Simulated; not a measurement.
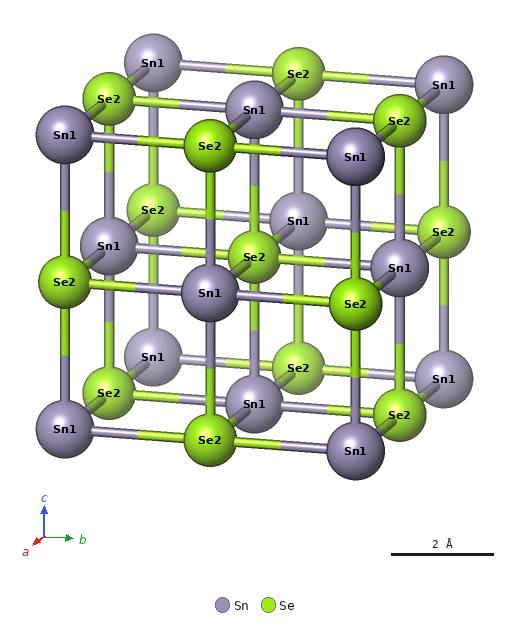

**Figure 1.** The structure as given in the input (ball-and-stick view of the cell 4 times as large as that of the calculation, set on its symmetry axes, seen slightly off an axis; atoms are numbered from 1 in the order of the input). An atom can appear more than once, as a periodic image. Near neighbours in the periodic cell (some may lie outside the picture): Sn has 6 Se at 3.00 Å; Se has 6 Sn at 3.00 Å.

**Run report: SnSe, single-point calculation**

The run: single-point calculation of SnSe (Fm-3m, 2 atoms in the cell). Method and program: DFT, PBEsol, plane waves, PAW, no spin polarisation.

The structure was built on a prototype by a generator. The geometry comes from this level: r2SCAN. It belongs to a series of runs on one base structure; here: basis.ecutwfc = 200. Figures and captions count atoms from 1; the log counts them from 0 in places.

## Input file
```yaml
crystal:
  lattice:
    - [0.0, 3.0021131538, 3.0021131538]
    - [3.0021131538, 0.0, 3.0021131538]
    - [3.0021131538, 3.0021131538, 0.0]
  atoms:
    - { symbol: Sn, position: [0.0, 0.0, 0.0] }
    - { symbol: Se, position: [0.5, 0.5, 0.5] }
kpoints:
  mp_grid: { grid: [6, 6, 6] }
hamiltonian:
  xc: pbesol
scf:
  occupations: { method: fixed }
  n_extra_bands: 4
output:
  forces: true
  stress: true
  eigenvalues: true
basis:
  ecutwfc: 200
```

Command:
```bash
dft run input.yaml --threads 4 --pin off --max-ram 3686MiB --backend cpu --events-out ev --progress --plain --runs-dir out
```

## Output
```
Warning: basis.ecutwfc = 200 eV is below the records' recommended 420 eV, and the density's cutoff is lower with it unless basis.ecutrho_ratio is high enough to keep the records' density cutoff: compare with a run at a higher cutoff
scf.n_extra_bands = 4 over 15 filled bands (N_el = 30.0): the run solves 19 bands
Engine: dft, aarch64-unknown-linux-gnu
Pseudopotentials: kind: paw
Pseudopotential: Sn, paw, valence charge 14, recommended cutoff 420 eV (normal), Sn.paw
Pseudopotential: Se, paw, valence charge 16, recommended cutoff 420 eV (normal), Se.paw
Functional definition: PBEsol
  exchange = pbesol_x
  correlation = pbesol_c
Crystal: 2 atoms, lattice volume = 54.114 Å³
Basis set: ecut = 200 eV, 331 PW (Γ), exchange–correlation on 40×40×40 points (8 copies of the dense FFT grid, shifted against one another)
Bands: 19, of which v1, the nominal top of the filled ones, is band 15 counted from 1 (14 counted from 0)
Symmetry: 48 space group operations
Space group: Fm-3m (ITA 225), of the structure as read, at distance tolerance 3.8e-5 Å
k-points: 16 of 216
Non-local potential: Sn, projectors of the file, l = 0: 2, l = 1: 2, l = 2: 2, l = 3: 2
Non-local potential: Se, projectors of the file, l = 0: 2, l = 1: 2, l = 2: 3, l = 3: 1
PAW form: soft (Blöchl's): semilocal exchange-correlation on the pseudo side does not see the compensation charge
PAW frozen core: Sn, regenerated for the run's functional, and the local potential with it (the file was generated under x = pbe(κ = 0.804, μ = 0.2195149727645171), c = pbe(β = 0.06672455060314922))
PAW frozen core: Se, regenerated for the run's functional, and the local potential with it (the file was generated under x = pbe(κ = 0.804, μ = 0.2195149727645171), c = pbe(β = 0.06672455060314922))
PAW one-centre angular grid: Sn, 590 points (default); XC on 64 Gauss nodes
PAW one-centre angular grid: Se, 590 points (default); XC on 64 Gauss nodes
Initial density: superposition of atomic densities (neutral atoms: chi_scale 0, normalization atom), corrected by the library's trained network
Initial wavefunctions: pseudopotential atomic-orbital guess
Functional: x = pbesol(κ = 0.804, μ = 0.12345679012345678), c = pbesol(β = 0.046)
SCF iter   1: F=—  HF=-11367.938673 eV  |F-HF|=—  |Δ(HF+E_count)|=         —  Δρ=3.92e-2  dr2=3.89e-1  ethr=1.77e-3  ⟨swp⟩=3.9  Hψ=1067  notcnv=0  defer=22
preconditioner: auto → none  [insulator: Δε(μ)=0.606 eV  Ē_g=17.240 eV  n_scr=14 (ndim 8)  ℏωp=22.6 eV  f_vac=0.020  ε∞_Penn≈2.7]
SCF iter   2: F=—  HF=-11367.078649 eV  |F-HF|=—  |Δ(HF+E_count)|=   8.60e-1  Δρ=1.19e-2  dr2=3.89e-2  ethr=1.30e-3  ⟨swp⟩=2.1  Hψ=723  notcnv=0  defer=18
SCF iter   3: F=—  HF=-11367.002537 eV  |F-HF|=—  |Δ(HF+E_count)|=   7.61e-2  Δρ=3.27e-3  dr2=5.78e-3  ethr=1.30e-4  ⟨swp⟩=2.0  Hψ=583  notcnv=0  defer=25
SCF iter   4: F=—  HF=-11367.000896 eV  |F-HF|=—  |Δ(HF+E_count)|=   1.64e-3  Δρ=1.62e-3  dr2=2.66e-3  ethr=1.93e-5  ⟨swp⟩=2.6  Hψ=596  notcnv=0  defer=26
SCF iter   5: F=—  HF=-11367.000027 eV  |F-HF|=—  |Δ(HF+E_count)|=   8.69e-4  Δρ=4.21e-4  dr2=6.95e-5  ethr=8.85e-6  ⟨swp⟩=2.0  Hψ=417  notcnv=0  defer=26
SCF iter   6: F=—  HF=-11367.000027 eV  |F-HF|=—  |Δ(HF+E_count)|=   2.29e-7  Δρ=4.59e-5  dr2=7.19e-7  ethr=2.32e-7  ⟨swp⟩=1.1  Hψ=313  notcnv=0
SCF iter   7: F=-11367.000027 eV  HF=-11367.000027 eV  |F-HF|=3.51e-10  |Δ(HF+E_count)|=   6.80e-8  Δρ=3.26e-6  dr2=4.42e-9  ethr=3.33e-10  ⟨swp⟩=5.8  Hψ=1280  notcnv=0
SCF 1 converged in 7 iterations: F = -11367.000027 eV  dr2 = 4.42e-9
  greatest PAW one-centre occupation: 1.033 electrons in one spin orbital (limit 2), on the Sn atom at site 0 (counted from 0), in its partial waves of l = 2
```

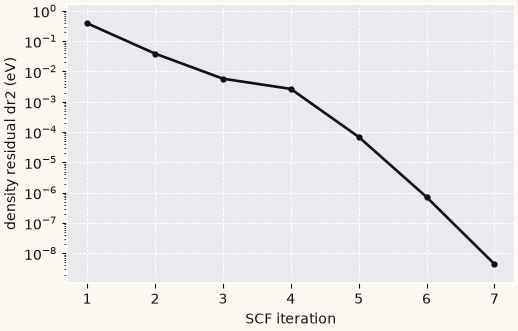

**Figure 2.** Convergence of the self-consistent field: density residual dr2 against the SCF iteration. The residual falls at every step.

```
SCF converged after 7 iterations
Free energy (F): -11367.000027 eV
Harris-Foulkes:  -11367.000027 eV  (|F-HF|=3.51e-10)
Internal energy: -11367.000027 eV  (E = F + TS)
E sigma→0 (E₀):  -11367.000027 eV
Fermi energy:    8.958735 eV
--- Per-component energies (eV) ---
  E_band       = -519.879120
  E_kinetic    = 327.791275
  E_local      = -3319.023597  (includes V_loc(G=0)·N_el)
  E_nonlocal   = -600.057000
  E_hartree    = 1738.745901
  E_xc         = -488.534461
  E_vxc        = -201.535187  (∫ρ·V_xc dr)
  E_paw        = -5956.763673  (= ΣΔE_a)
  E_vpaw       = -204.525218  (= ΣTr[D̂ρ^β])
  E_aug_tail   = -0.020586  (compensation charges beyond the density's cutoff)
  E_ewald      = -3070.431176
  E_core_change = 1.293290  (= ΣΔE_core)
  E_smearing   = -0.000000  (= −TS)
  E_closure    = 0.000000  (closes the sum)
  Σ components = -11367.000027   (vs F -11367.000027, Δ=0.00e0)
--- Forces (eV/Å), atoms counted from 1 ---
  atom   1  Sn    -0.00000000     0.00000000    -0.00000000
  atom   2  Se     0.00000000    -0.00000000    -0.00000000
  max |Σ_I F_I| component: 2.52e-29 eV/Å
--- Stress (GPa, compression-positive) ---
       -2.744582       0.000000       0.000000
        0.000000      -2.744582      -0.000000
        0.000000       0.000000      -2.744582
  P = ⅓ Tr σ = -2.7446 GPa (-27.446 kbar)
--- Band table (eV; the first three rows and the last of 16) ---
  k-point 0: bands = ["-41.7356", "-41.7356", "-41.7356", "-41.7290", "-41.7290", "-13.4102", "-13.4102", "-13.4102", "-13.3995", "-13.3995", "-4.9959", "3.7132", "6.8192", "6.8192", "6.8192", "13.4602", "13.4602", "13.4602", "14.9827"]
  k-point 1: bands = ["-41.7916", "-41.7720", "-41.7720", "-41.7333", "-41.7333", "-13.5159", "-13.4738", "-13.4738", "-13.3968", "-13.3968", "-4.8041", "2.8296", "6.8454", "6.8454", "7.4799", "12.0350", "12.3424", "12.3424", "14.8852"]
  k-point 2: bands = ["-41.8221", "-41.8221", "-41.7753", "-41.7753", "-41.7404", "-13.5520", "-13.5520", "-13.4849", "-13.4849", "-13.4025", "-4.3403", "1.4456", "6.9511", "6.9511", "8.3691", "10.3659", "10.9341", "10.9341", "15.7333"]
  k-point 15: bands = ["-41.8675", "-41.8435", "-41.8113", "-41.7720", "-41.7675", "-13.6312", "-13.5888", "-13.5387", "-13.4687", "-13.4677", "-3.7577", "2.0825", "3.8553", "4.7555", "7.2001", "11.6985", "13.0067", "14.3675", "15.1850"]
```

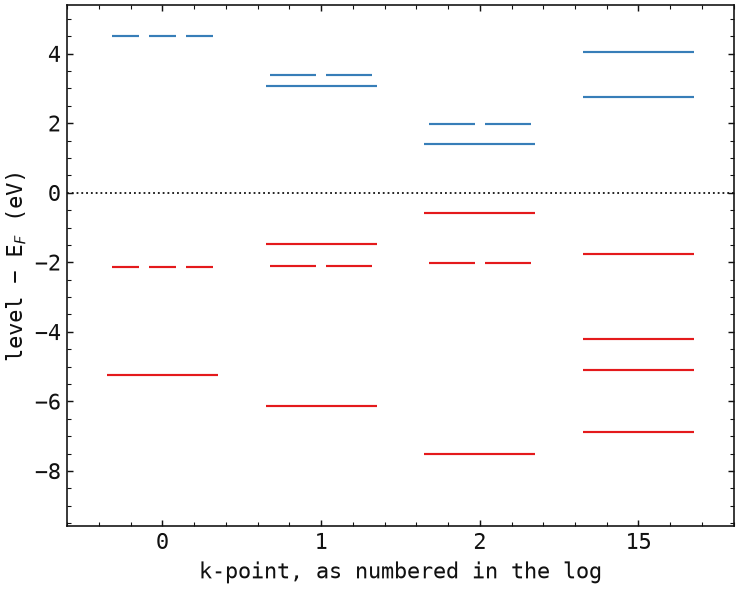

**Figure 3.** Kohn–Sham levels near the Fermi level (dotted) at the few k-points that the log prints; levels within 0.02 eV of each other stand side by side. Among these points the highest filled and lowest empty levels are 2.00 eV apart; the gap on the full mesh, 0.49 eV, has an edge at a point that isn't printed.

## Summary

| quantity | value |
| --- | --- |
| outcome | converged |
| space group (tolerance 0.01 Å) | Fm-3m (225) |
| electrons treated | 30 |
| free energy | −11367.0000 eV |
| Fermi energy | 8.959 eV |
| gap on the k-point mesh | 0.49 eV |
| pressure | −2.74 GPa |
| largest force (length of the vector) | under 0.001 eV/Å |
| hardware | 4 threads of Arm Neoverse V1, 112 GiB of memory available, shared host |
| peak memory | 0.28 GiB |

## Remarks

Settings chosen away from the usual ones: basis.ecutwfc = 200. The program warns: the cutoff is below the recommended one.

Cost: the run behind this (2 atoms in its input) took 0.37 s of wall time on 4 threads of Arm Neoverse V1. The machine was shared, and the program was a development build.
